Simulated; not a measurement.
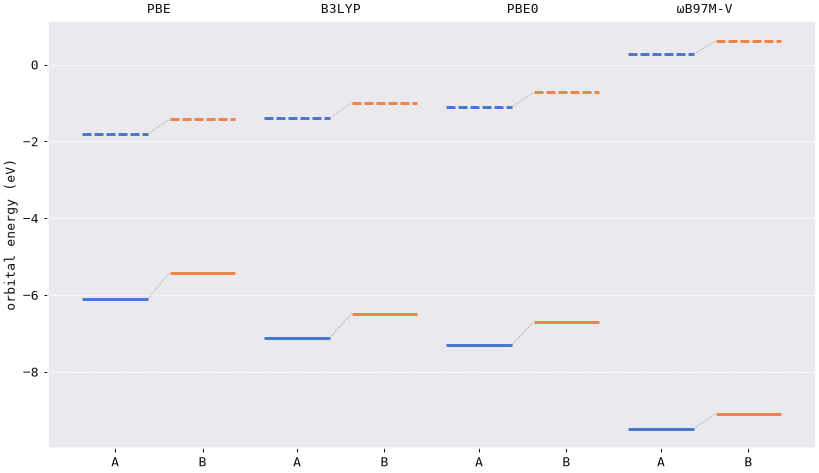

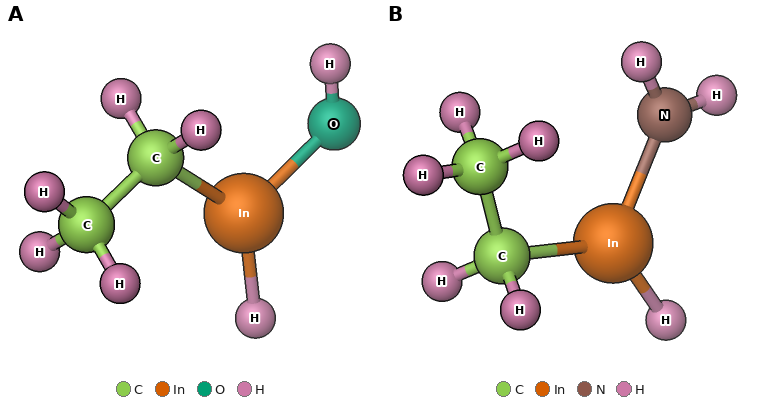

One change: A, C₂H₇InO (SMILES C[CH2][InH][OH]), becomes B, C₂H₈InN (SMILES C[CH2][InH][NH2]). OH on In is replaced by NH₂. HOMO (solid) and LUMO (dashed) computed in def2-TZVPP at PBE0-D4/def2-TZVP geometries, both minima by their frequencies, gas phase. Empty levels above zero depend strongly on the basis.

> What does the change do to HOMO and LUMO?

PBE: the HOMO rises by 0.67 eV, the LUMO rises by 0.39 eV, and the separation goes from 4.29 to 4.00 eV. B3LYP: the HOMO rises by 0.63 eV, the LUMO rises by 0.40 eV, and the separation goes from 5.72 to 5.49 eV. PBE0: the HOMO rises by 0.61 eV, the LUMO rises by 0.38 eV, and the separation goes from 6.20 to 5.97 eV. ωB97M-V: the HOMO rises by 0.39 eV, the LUMO rises by 0.35 eV, and the separation goes from 9.75 to 9.71 eV.

> Do the functionals agree on the effect?

They agree on the direction for both levels; the HOMO shift lies between 0.39 and 0.67 eV and the LUMO shift between 0.35 and 0.40 eV, while the separations themselves differ by up to 5.7 eV between functionals.

Known limits of this run: core potentials past krypton; spin-orbit coupling is left out, and with In it can shift these values; one conformer of each flexible molecule.
